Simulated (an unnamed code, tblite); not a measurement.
## Errors in the dipole moment

10 molecules of light elements (H to F); the dipole moment in D, computed less measured. Shapes, held fixed at every level: PBE0-D4/def2-TZVP. No vibrational averaging. Dipoles are compared by magnitude; molecules under 1 D, whose direction can flip, are left out. Programs: unnamed code, tblite 0.8.0. Measured values: NIST CCCBDB.

Levels: A = GFN1-xTB; B = PBE-D4/def2-TZVPP; C = r2SCAN-D4/def2-TZVPP; D = B3LYP-D4/def2-TZVPP; E = wB97M-V/def2-TZVPP.

```tsv
molecule	measured	A	B	C	D	E
NOF (SMILES O=NF)	1.81	-0.49	-0.55	-0.48	-0.42	-0.36
CHFO (formyl fluoride)	2.02	+0.77	-0.07	+0.02	+0.07	+0.09
NH3 (ammonia)	1.47	+0.67	+0.10	+0.12	+0.13	+0.14
CH2N2 (cyanamide)	4.32	+0.62	+0.28	+0.39	+0.32	+0.30
C2H3N (isocyanomethane)	3.85	-0.18	+0.12	+0.12	+0.03	-0.04
C2H3N (acetonitrile)	3.92	-0.02	+0.02	+0.13	+0.08	+0.08
C3H2N2 (malononitrile)	3.73	+0.21	+0.04	+0.15	+0.13	+0.13
C3H3NO (oxazole)	1.50	+0.20	+0.06	+0.07	+0.06	+0.07
C3H4O2 (SMILES O=C1CCO1)	4.18	+1.17	-0.19	-0.03	+0.05	+0.07
C2H7N (dimethylamine)	1.03	+0.50	-0.16	-0.13	-0.10	-0.07
```

Question: Sum up the errors.

Answer: 
```
               level                    kind  mean error  mean absolute error  worst case
            GFN1-xTB          semi-empirical      +0.345                0.483      C3H4O2
   PBE-D4/def2-TZVPP                     GGA      -0.035                0.159         NOF
r2SCAN-D4/def2-TZVPP                meta-GGA      +0.036                0.164         NOF
 B3LYP-D4/def2-TZVPP           global hybrid      +0.035                0.139         NOF
  wB97M-V/def2-TZVPP  range-separated hybrid      +0.041                0.135         NOF
```

On this set wB97M-V/def2-TZVPP has the smallest mean absolute error and GFN1-xTB the largest. GFN1-xTB is too high in 7 of 10; r2SCAN-D4/def2-TZVPP is too high in 7 of 10; B3LYP-D4/def2-TZVPP is too high in 8 of 10; wB97M-V/def2-TZVPP is too high in 7 of 10. All levels miss NOF on one side, which points to its shape or to the tabulated value. The tabulated value of NOF is in doubt (older tables, estimates, or at odds with other calculations) and kept here. Over the 9 molecules whose values aren't doubted the mean absolute errors are A 0.482; B 0.116; C 0.129; D 0.108; E 0.110. The smallest two are near a tie. The set is small.

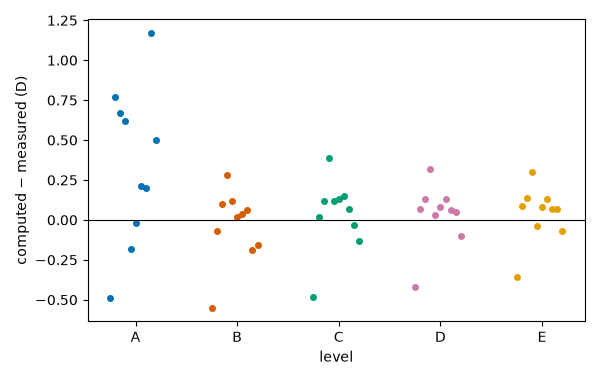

Errors of each level, one point a molecule.

Timing: wall time on various AMD EPYC, Arm Neoverse and Intel Xeon processors (where recorded): PBE-D4/def2-TZVPP single point in the unnamed code (10 runs, 3 to 10 atoms), 0.45 to 2.7 s each on 2 to 4 threads; r2SCAN-D4/def2-TZVPP single point in the unnamed code (10 runs, 3 to 10 atoms), 0.85 to 5.5 s each on 2 to 4 threads; PBE0-D4/def2-TZVP vibrational analysis in the unnamed code (10 runs, 3 to 10 atoms), 5.5 s to 1.9 min each on 2 to 4 threads. Some hosts were shared with other jobs. The unnamed code was a development build.
